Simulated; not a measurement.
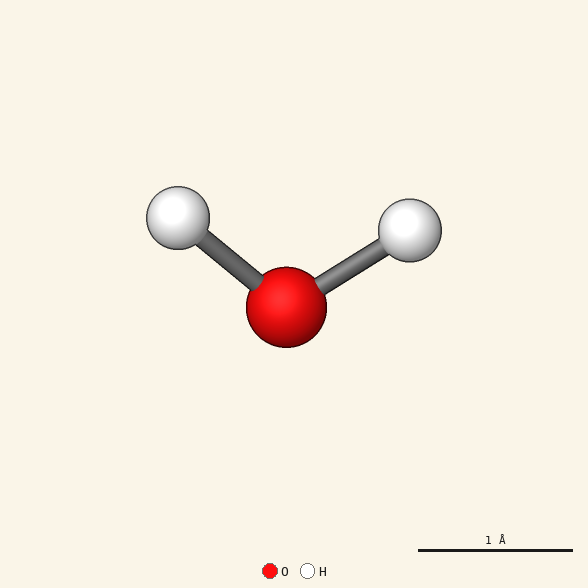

(Drawn from a calculation with the program.)

A ball-and-stick model of a molecule.

**Give the formula.**

H2O, 3 atoms: 2 hydrogen and 1 oxygen.

**How many bonds of each kind are drawn?**

2 O–H. Sticks follow a distance rule.

**Which point group does it belong to?**

C2v.

Run time: the PBE0-D4/def2-TZVP relaxation behind this (3 atoms in its input) took 1.5 s on 8 threads of Intel Xeon at 2.5 GHz. The host was shared with other jobs. The program was a development build.
